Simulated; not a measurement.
**Geometry relaxation, with input and output: CH11NOSi2 (part 1 of 2)**

- system: CH11NOSi2
- method: RKS B3LYP-D4/def2-SVP

The input holds or restrains some coordinates. It belongs to a series of runs on one base structure; here: pulled along the bonds that form and break, towards end B.

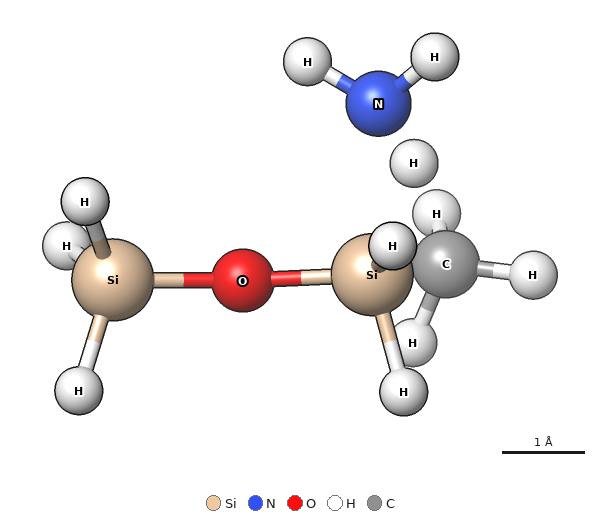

The starting structure (ball-and-stick view, seen at a tilt).

Input file:
```yaml
crystal:
  periodic: [false, false, false]
  atoms:
    - { symbol: Si, position_ang: [0.4089, 0.6801, 0.6518] }
    - { symbol: "N", position_ang: [1.3245, -1.1903, 0.2304] }
    - { symbol: O, position_ang: [-0.3264, 0.7097, -0.795] }
    - { symbol: Si, position_ang: [-0.54, 1.063, -2.3448] }
    - { symbol: H, position_ang: [1.7629, 1.2459, 0.6358] }
    - { symbol: H, position_ang: [-0.2932, 1.7568, 1.3892] }
    - { symbol: H, position_ang: [0.2088, -1.3288, 0.9577] }
    - { symbol: C, position_ang: [-0.8238, -0.7648, 1.7147] }
    - { symbol: H, position_ang: [1.3433, -1.5169, -0.7244] }
    - { symbol: H, position_ang: [2.1963, -1.4286, 0.6843] }
    - { symbol: H, position_ang: [-1.1352, 2.3958, -2.4344] }
    - { symbol: H, position_ang: [0.7466, 1.0254, -3.042] }
    - { symbol: H, position_ang: [-1.4387, 0.0194, -2.8412] }
    - { symbol: H, position_ang: [-1.7326, -0.175, 1.6157] }
    - { symbol: H, position_ang: [-1.1967, -1.7879, 1.5512] }
    - { symbol: H, position_ang: [-0.5045, -0.7037, 2.751] }
basis:
  gaussian: { orbitals: def2-SVP }
hamiltonian:
  xc: b3lyp
  dispersion: d4
relax:
  f_tol: 0.15
  max_steps: 25
  restrain:
    - { distance: [0, 7], at: 1.87, k: 30.0 }
    - { distance: [6, 1], at: 1.02, k: 30.0 }
    - { distance: [0, 1], at: 3.12, k: 30.0 }
    - { distance: [6, 7], at: 2.37, k: 30.0 }
output:
  orbitals: {}
```

Launch command:
```bash
dft run input.yaml --threads 4 --pin off --max-ram 5120MiB --backend cpu --events-out ev --progress --plain --runs-dir out
```

Log:
```
The last accepted step is kept in [file] (removed where the run ends without a failure and the disk answers)
Engine: dft, aarch64-unknown-linux-gnu
Functional definition: B3LYP
  parameter a0 = 0.2
  parameter ax = 0.72
  parameter ac = 0.81
  exchange = (1 - a0 - ax)*slater_x + ax*b88_x + a0*exact_x
  correlation = (1 - ac)*vwn_rpa_c + ac*lyp_c
1410 factors; integrals over basis functions are off by at most 5.1e-4 eV
mean field evaluation 1: about -20488.2760 eV, gradient 7.9e1 eV
mean field evaluation 2: about -20469.5903 eV, gradient 1.2e2 eV
mean field evaluation 4: about -20500.6239 eV, gradient 6.6e0 eV
mean field evaluation 8: about -20500.7307 eV, gradient 8.2e-2 eV
mean field -20500.73068355 eV, -753.3879567262 hartree, gradient 3.1e-5 eV, S^2 0.000000; 0 other end points of the search recorded, 0 dependent functions left out
the calculation of the forces begins
reference -20500.73100924 eV, -753.3879686949 hartree; 30, 30 occupied and 103, 103 virtual orbitals, 1410 factors
relax step   1: F+E_penalty+E_count = -20501.29187359 eV  Δ(F+E_penalty+E_count) = +0.000e0 eV  max|allowed force component| = 2.046e0 eV/Å  E_restraint = 31.93552541 eV  max|allowed force component, restraints' pulls added| = 3.146e1 eV/Å  Δτ_max = 0.0000 Å  (25 SCF iters, accepted)
  distance Si 0 - C 7 = 2.1765 Å
  distance H 6 - N 1 = 1.3390 Å
  distance Si 0 - N 1 = 2.1247 Å
  distance H 6 - C 7 = 1.3991 Å
these checks for a lower state are left out or cut short: starts, cluster_reference, orbital_swaps, neighbouring_geometries, increment
1410 factors; integrals over basis functions are off by at most 5.7e-4 eV
mean field evaluation 16: about -20500.0240 eV, gradient 1.5e1 eV
mean field -20501.09175025 eV, -753.4012256824 hartree, gradient 4.3e-5 eV, S^2 0.000000; 0 other end points of the search recorded, 0 dependent functions left out
[... from here on the field's lines of each further geometry are left out, up to the last ...]
relax step   2: F+E_penalty+E_count = -20501.64691820 eV  Δ(F+E_penalty+E_count) = -3.550e-1 eV  max|allowed force component| = 3.571e0 eV/Å  E_restraint = 16.55665225 eV  max|allowed force component, restraints' pulls added| = 2.208e1 eV/Å  Δτ_max = 0.1949 Å  (30 SCF iters, accepted)
relax step   3: F+E_penalty+E_count = -20501.80966223 eV  Δ(F+E_penalty+E_count) = -1.627e-1 eV  max|allowed force component| = 4.474e0 eV/Å  E_restraint = 7.02464276 eV  max|allowed force component, restraints' pulls added| = 1.293e1 eV/Å  Δτ_max = 0.1948 Å  (28 SCF iters, accepted)
relax step   4: F+E_penalty+E_count = -20502.29329674 eV  Δ(F+E_penalty+E_count) = -4.836e-1 eV  max|allowed force component| = 3.206e0 eV/Å  E_restraint = 1.79877276 eV  max|allowed force component, restraints' pulls added| = 7.406e0 eV/Å  Δτ_max = 0.1949 Å  (27 SCF iters, accepted)
relax step   5: F+E_penalty+E_count = -20503.10239524 eV  Δ(F+E_penalty+E_count) = -8.091e-1 eV  max|allowed force component| = 2.960e0 eV/Å  E_restraint = 0.19199810 eV  max|allowed force component, restraints' pulls added| = 2.269e0 eV/Å  Δτ_max = 0.1948 Å  (28 SCF iters, accepted)
relax step   6: F+E_penalty+E_count = -20503.64513398 eV  Δ(F+E_penalty+E_count) = -5.427e-1 eV  max|allowed force component| = 1.599e0 eV/Å  E_restraint = 0.01591374 eV  max|allowed force component, restraints' pulls added| = 1.599e0 eV/Å  Δτ_max = 0.1966 Å  (28 SCF iters, accepted)
relax step   7: F+E_penalty+E_count = -20503.81684579 eV  Δ(F+E_penalty+E_count) = -1.717e-1 eV  max|allowed force component| = 8.819e-1 eV/Å  E_restraint = 0.00457261 eV  max|allowed force component, restraints' pulls added| = 8.819e-1 eV/Å  Δτ_max = 0.2000 Å  (28 SCF iters, accepted)
relax step   8: F+E_penalty+E_count = -20503.88246962 eV  Δ(F+E_penalty+E_count) = -6.562e-2 eV  max|allowed force component| = 8.378e-1 eV/Å  E_restraint = 0.00841837 eV  max|allowed force component, restraints' pulls added| = 1.103e0 eV/Å  Δτ_max = 0.1948 Å  (27 SCF iters, accepted)
relax step   9: F+E_penalty+E_count = -20503.92330431 eV  Δ(F+E_penalty+E_count) = -4.083e-2 eV  max|allowed force component| = 3.469e-1 eV/Å  E_restraint = 0.00293441 eV  max|allowed force component, restraints' pulls added| = 2.381e-1 eV/Å  Δτ_max = 0.1381 Å  (27 SCF iters, accepted)
relax step  10: F+E_penalty+E_count = -20503.93795143 eV  Δ(F+E_penalty+E_count) = -1.465e-2 eV  max|allowed force component| = 4.070e-1 eV/Å  E_restraint = 0.01006219 eV  max|allowed force component, restraints' pulls added| = 4.886e-1 eV/Å  Δτ_max = 0.1927 Å  (26 SCF iters, accepted)
relax step  11: F+E_penalty+E_count = -20503.94276923 eV  Δ(F+E_penalty+E_count) = -4.818e-3 eV  max|allowed force component| = 3.302e-1 eV/Å  E_restraint = 0.00267601 eV  max|allowed force component, restraints' pulls added| = 1.902e-1 eV/Å  Δτ_max = 0.0772 Å  (25 SCF iters, accepted)
the calculation of the forces begins
reference -20503.41592674 eV, -753.4866375931 hartree; 30, 30 occupied and 103, 103 virtual orbitals, 1410 factors
relax step  12: F+E_penalty+E_count = -20503.94574534 eV  Δ(F+E_penalty+E_count) = -2.976e-3 eV  max|allowed force component| = 2.981e-1 eV/Å  E_restraint = 0.00218602 eV  max|allowed force component, restraints' pulls added| = 8.078e-2 eV/Å  Δτ_max = 0.0808 Å  (23 SCF iters, accepted)
  distance Si 0 - C 7 = 1.8733 Å
  distance H 6 - N 1 = 1.0184 Å
  distance Si 0 - N 1 = 3.1293 Å
  distance H 6 - C 7 = 2.3767 Å
1410 factors; integrals over basis functions are off by at most 6.7e-4 eV
mean field evaluation 96: about -20503.4151 eV, gradient 4.4e-1 eV
```

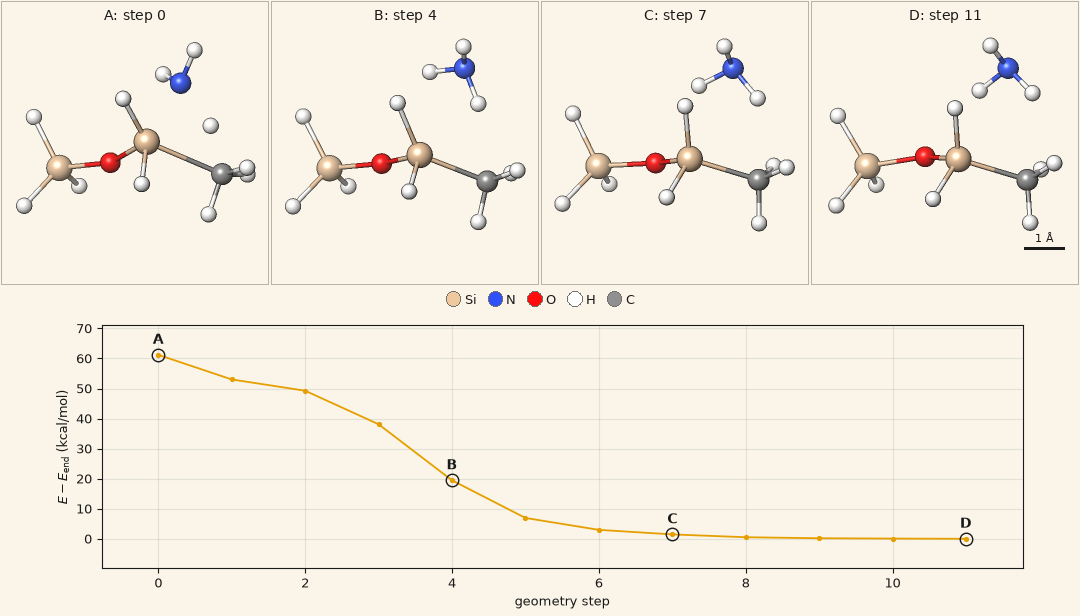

Frames of the restrained relaxation (ball-and-stick view, seen at a tilt) above the curves, on which the letters mark them (the first geometry is step 0 here and step 1 in the log).

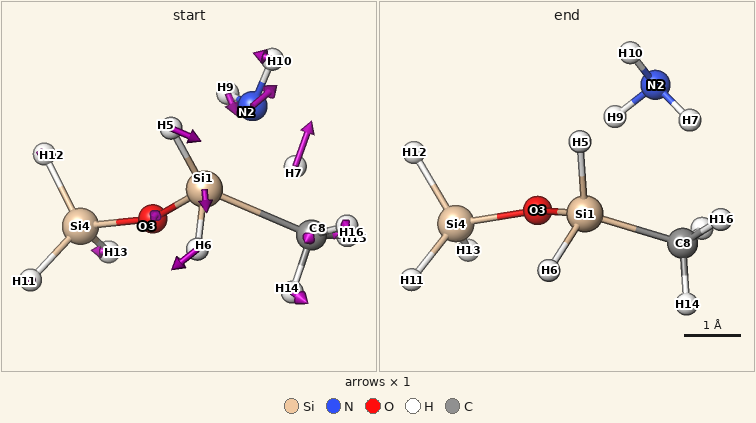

Before (left) and after (right) the restrained relaxation, at one scale (ball-and-stick view, seen at a tilt). The pink arrows give the displacements, at true length. The atom that moves furthest after the best rigid fit is H7 (0.89 Å). By element the largest moves are H 0.89 Å, N 0.72 Å, Si 0.45 Å, C 0.31 Å, O 0.28 Å. Among the contacts that change: N2–H7 1.339 → 1.018 Å, Si1–C8 2.176 → 1.873 Å, O3–Si4 1.604 → 1.661 Å, Si1–O3 1.623 → 1.673 Å. New bonds form: N2–H7 (1.34 → 1.02 Å). Among the angles that change: H5–Si1–C8 141.6° → 113.0°, Si1–C8–H15 137.4° → 113.2°, H6–Si1–C8 88.3° → 108.7°. Over 11 geometry steps the energy falls by 61.2 kcal/mol. The largest force component goes from 2 to 0.3 eV/Å. (Atoms are counted from 1 in the order of the input.)

```
mean field -20503.41560719 eV, -753.4866258500 hartree, gradient 8.1e-5 eV, S^2 0.000000; 1 other end points of the search recorded, 0 dependent functions left out
the calculation of the forces begins
reference -20503.41592674 eV, -753.4866375931 hartree; 30, 30 occupied and 103, 103 virtual orbitals, 1410 factors
Total energy: -20503.94606488 eV, -753.5061198107 hartree
Atom 0 at    -0.005353     0.794059     0.748138 Å, force    -0.077510     0.298061    -0.016609 eV/Å
Atom 1 at     1.483633    -1.902467     0.196389 Å, force     0.155899    -0.164672    -0.041141 eV/Å
Atom 2 at    -0.264712     0.448708    -0.867838 Å, force     0.011268     0.005802     0.064155 eV/Å
Atom 3 at    -0.492060     1.090447    -2.383431 Å, force     0.007092     0.002211    -0.038262 eV/Å
Atom 4 at     1.451794     0.899913     1.033673 Å, force     0.002560     0.008685    -0.012963 eV/Å
Atom 5 at    -0.600496     2.138408     1.031593 Å, force     0.005390    -0.006365    -0.031060 eV/Å
Atom 6 at     0.945114    -1.815386     1.056357 Å, force     0.184742    -0.115087    -0.112529 eV/Å
Atom 7 at    -0.869672    -0.480872     1.814282 Å, force    -0.280170     0.096698     0.147571 eV/Å
Atom 8 at     0.923545    -1.481970    -0.545171 Å, force     0.026101    -0.037493     0.029193 eV/Å
Atom 9 at     2.313216    -1.318386     0.305911 Å, force    -0.052570    -0.042960    -0.014410 eV/Å
Atom 10 at    -1.093759     2.453635    -2.292898 Å, force    -0.002673    -0.004469     0.012902 eV/Å
Atom 11 at     0.815542     1.184680    -3.095225 Å, force    -0.006038     0.000520    -0.001108 eV/Å
Atom 12 at    -1.404377     0.194622    -3.146471 Å, force     0.004923     0.005338     0.006381 eV/Å
Atom 13 at    -1.885895    -0.127649     2.054644 Å, force    -0.004565    -0.000120     0.008931 eV/Å
Atom 14 at    -0.976672    -1.455981     1.320217 Å, force     0.005605    -0.017230    -0.022115 eV/Å
Atom 15 at    -0.339647    -0.621661     2.769828 Å, force     0.019946    -0.028918     0.021063 eV/Å
Dipole moment:    -0.135356     0.272639     0.150780 e Å
```

Trajectory as extended XYZ (Å, eV, eV/Å), 12 frames, from step=1 to step=12:
```
16
Properties=species:S:1:pos:R:3:forces:R:3 step=1 energy=-20501.29187
Si    0.4089    0.6801    0.6518    0.0618  -1.4169   0.3395
N     1.3245   -1.1903    0.2304   -2.0460   0.3887   1.4160
O    -0.3264    0.7097   -0.7950   -0.1549  -0.2484   0.4345
Si   -0.5400    1.0630   -2.3448   -0.2297   0.0380  -0.5567
H     1.7629    1.2459    0.6358    0.6180   0.2915   0.2355
H    -0.2932    1.7568    1.3892   -0.2026   0.1641   0.5310
H     0.2088   -1.3288    0.9577    1.9847   0.1624  -1.5425
C    -0.8238   -0.7648    1.7147   -0.1260   0.6760   0.3360
H     1.3433   -1.5169   -0.7244   -0.0205  -0.1609  -0.5188
H     2.1963   -1.4286    0.6843    0.3791  -0.1360   0.2275
H    -1.1352    2.3958   -2.4344   -0.2593   0.5021  -0.3113
H     0.7466    1.0254   -3.0420    0.4399   0.0230  -0.4560
H    -1.4387    0.0194   -2.8412   -0.3479  -0.2236  -0.5387
H    -1.7326   -0.1750    1.6157   -0.3017   0.3583  -0.1513
H    -1.1967   -1.7879    1.5512    0.1547  -0.3854  -0.0965
H    -0.5045   -0.7037    2.7510    0.0504  -0.0329   0.6520
16
Properties=species:S:1:pos:R:3:forces:R:3 step=2 energy=-20501.64692
Si    0.3141    0.7598    0.7104    0.8221  -2.9604  -0.3977
N     1.3492   -1.3331    0.2265   -3.5710   0.9519   2.1291
O    -0.3368    0.7151   -0.7872   -0.0322  -0.1472   0.5264
Si   -0.5388    1.0609   -2.3470   -0.2602   0.0812  -0.3477
H     1.7558    1.2458    0.6410   -0.3381  -0.2750   0.3668
H    -0.3090    1.7772    1.4054   -1.1822   2.0774   1.3564
H     0.3581   -1.3903    0.8486    3.2360  -0.6488  -2.1648
C    -0.8782   -0.6827    1.7538    2.1144  -1.2197  -0.7117
H     1.3521   -1.5293   -0.7436   -0.0656  -0.5064  -1.0834
H     2.2181   -1.4404    0.6871    1.0153  -0.4387   0.5967
H    -1.1374    2.3992   -2.4377   -0.2038   0.3964  -0.3189
H     0.7505    1.0258   -3.0459    0.3908   0.0092  -0.3915
H    -1.4414    0.0175   -2.8464   -0.2823  -0.1858  -0.5018
H    -1.7581   -0.1566    1.6176   -2.3096   1.4817   0.1895
H    -1.1908   -1.7711    1.5525    0.8135   1.0879  -0.2871
H    -0.5072   -0.6979    2.7649   -0.1469   0.2961   1.0399
16
Properties=species:S:1:pos:R:3:forces:R:3 step=3 energy=-20501.80966
Si    0.2212    0.8202    0.7665    2.1116  -4.4739  -1.8108
N     1.3741   -1.4645    0.2184   -1.2138   0.2396   0.8341
O    -0.3385    0.7146   -0.7806   -0.0360  -0.0018   0.7679
Si   -0.5397    1.0612   -2.3480   -0.1971   0.0383  -0.1582
H     1.7432    1.2376    0.6464   -1.1126  -0.5479   0.5484
H    -0.3299    1.8151    1.4257   -2.0080   3.8137   2.1837
H     0.5031   -1.4735    0.7487    0.6371  -0.6317  -0.4630
C    -0.9115   -0.6011    1.7822    3.5125  -2.9190  -1.2087
H     1.3527   -1.5364   -0.7609    0.0455  -0.2220  -1.2659
H     2.2348   -1.4462    0.6948    1.1022  -0.1587   0.4961
H    -1.1393    2.4028   -2.4409   -0.1777   0.3374  -0.3075
H     0.7537    1.0259   -3.0494    0.3050   0.0105  -0.3246
H    -1.4437    0.0160   -2.8513   -0.2335  -0.1372  -0.4609
H    -1.7945   -0.1337    1.6230   -3.4309   1.9406   0.3444
H    -1.1754   -1.7462    1.5474    1.0280   2.1566  -0.2936
H    -0.5101   -0.6917    2.7779   -0.3323   0.5555   1.1185
```

The B3LYP-D4/def2-SVP relaxation behind this (16 atoms in its input) took 51 s of wall time on 4 threads of Arm Neoverse N1, with a peak memory of 0.34 GiB. The host was shared, and the program was a development build.
